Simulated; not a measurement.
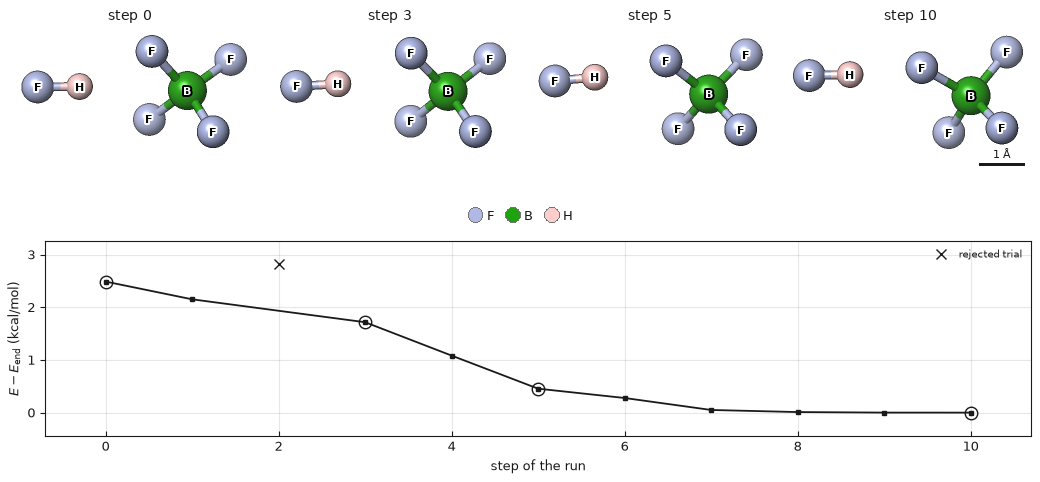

Frames of a relaxation of BHF5 (charge −1), marked on the history of the run. The picture is a ball-and-stick view, seen from a free direction.

The run prepares the start of a later molecular dynamics calculation, from a guessed geometry.

All numbers below come from RHF/def2-SVP. (no spin polarisation; force threshold 0.02 eV/Å; at most 40 steps)

**Describe the path.**

The largest move after the best rigid fit is that of an F atom, 0.55 Å. By element the largest moves are F 0.55 Å, H 0.41 Å, B 0.16 Å. Near-neighbour distances that change, for instance: B–F 1.396 → 1.427 Å, F–H 0.945 → 0.920 Å, B–F 1.399 → 1.382 Å. After 9 accepted moves (10 points after the start) the energy has fallen by 2.49 kcal/mol. The largest force component goes from 1.9 to 0.012 eV/Å. The line search rejected the trial step at point 2 of the run, counted from 0. From step 0 to 3: the H atom moves most (0.08 Å), energy −0.77 kcal/mol. From step 3 to 5: an F atom moves most (0.24 Å), energy −1.26 kcal/mol. From step 5 to 10: an F atom moves most (0.28 Å), energy −0.45 kcal/mol.

```csv
step,"E − E(0), kcal/mol","largest force component, eV/Å",note
0,0.00,1.9164,
1,-0.34,1.2461,
2,0.32,3.6390,rejected
3,-0.77,1.1592,
4,-1.40,0.1824,
5,-2.03,0.3525,
6,-2.21,0.2250,
7,-2.44,0.0376,
8,-2.48,0.0326,
9,-2.49,0.0227,
10,-2.49,0.0121,
```

Limits of the set-up: the basis has no diffuse functions, which an anion needs.

The run behind this (7 atoms in its input) took 13 s of wall time on one thread of Arm Neoverse V2. Command: `dft run input.yaml --threads 1 --pin off --max-ram 2048MiB --backend cpu --events-out ev --progress --plain --runs-dir out`. The host was shared, so the time is rough. The program was a development build.
